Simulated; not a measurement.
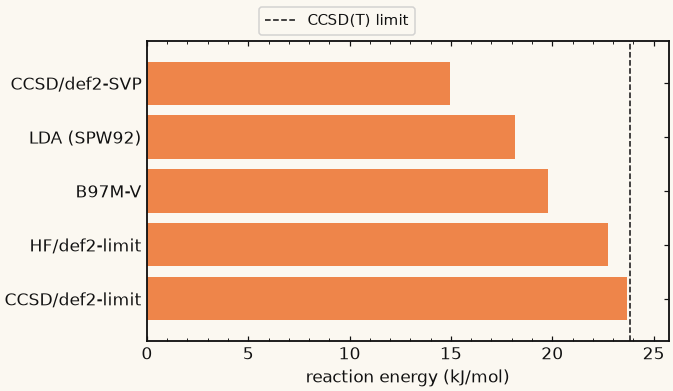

Electronic reaction energy of AlBr₂F ([F][Al]([Br])[Br]) + CH₄O (CO) → CH₃AlBrFO (C[O][Al]([F])[Br]) + HBr (Br) (SMILES in brackets) at several levels (functionals in def2-TZVPP unless a basis is named), isolated molecules at PBE0-D4 triple-zeta geometries, minima by their frequencies, no zero-point or thermal terms. The line is frozen-core CCSD(T) at the basis limit (MP2 extrapolated from triple and quadruple zeta, plus CCSD(T) less MP2 in a smaller set). The distance of CCSD/def2-SVP to the limit includes basis error. The limit lies 5.7 kJ/mol from CCSD(T)/def2-TZVPP, so the line itself is uncertain by a part of that.

> What range do the values span, the line included?

From 15.0 kJ/mol (CCSD/def2-SVP) to 23.8 kJ/mol (CCSD(T) limit).

> Give the values.

```
          level  kJ/mol  less CCSD(T) limit
  CCSD/def2-SVP    15.0                −8.9
    LDA (SPW92)    18.2                −5.7
         B97M-V    19.8                −4.0
  HF/def2-limit    22.7                −1.1
CCSD/def2-limit    23.7                −0.1
  CCSD(T) limit    23.8                 0.0
```

Known limits of this run: no scalar relativity up to krypton; outer-core shells are correlated without core-valence functions, which makes the correlated values less sure; one conformer of each flexible molecule.
